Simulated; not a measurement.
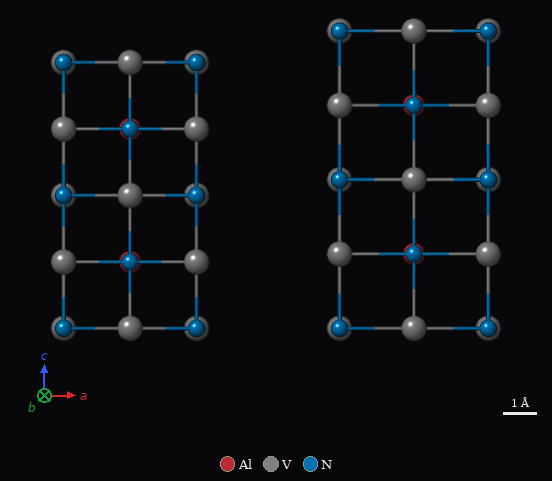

Two geometries of crystalline AlV$_{3}$N$_{4}$ (a generated structure, set up in Pm-3m) (coarse preliminary run), drawn at one scale. One is the start of a relaxation, the other its converged end. Style: ball-and-stick. Shown: the cell of the calculation, repeated 1 × 1 × 2 with one cell outlined, along the b axis.

These are results of DFT PBE, scalar-relativistic, plane waves, PAW, not measurements. Settings: plane-wave cutoff 420 eV; k-point mesh 4 × 4 × 4; occupations gaussian; smearing width 0.1 eV; collinear spin; cell and atoms relaxed; force threshold 0.04 eV/Å; at most 70 steps.

> Which one is relaxed?

The left one is the relaxed one. No atom moves by more than 0.005 Å relative to the cell. The volume changes by −28.5 %, with a = b = c 4.616 → 4.127 Å (−10.6 %). Some distances before and after: V–V 3.264 → 2.919 Å, N–V 2.308 → 2.064 Å, Al–N 2.308 → 2.064 Å. The space group stays Pm-3m (No. 221). Over 3 accepted moves (4 points after the start) the energy falls by 636 meV per atom. All forces vanish by symmetry, so only the cell relaxes. Pressure: −41.27 GPa at the start and −0.09 GPa at the end. At 1 point the geometry stayed and the basis and grid were re-selected for the new cell (energy shift of 3.1 meV per atom at most each time). The run may lie on a higher electronic state than the lowest, so the end point isn't shown to be the ground-state structure.

Cost: the PBE cell relaxation behind this (8 atoms in its input) took 62 s (wall time) on one thread of Intel Xeon Platinum 8259CL (Skylake/Cascade Lake), with a peak memory of 0.59 GiB. Command: `dft run input.yaml --threads 1 --pin off --max-ram 2560MiB --backend cpu --events-out ev --progress --plain --runs-dir out`. The host was shared, and the program was a development build.
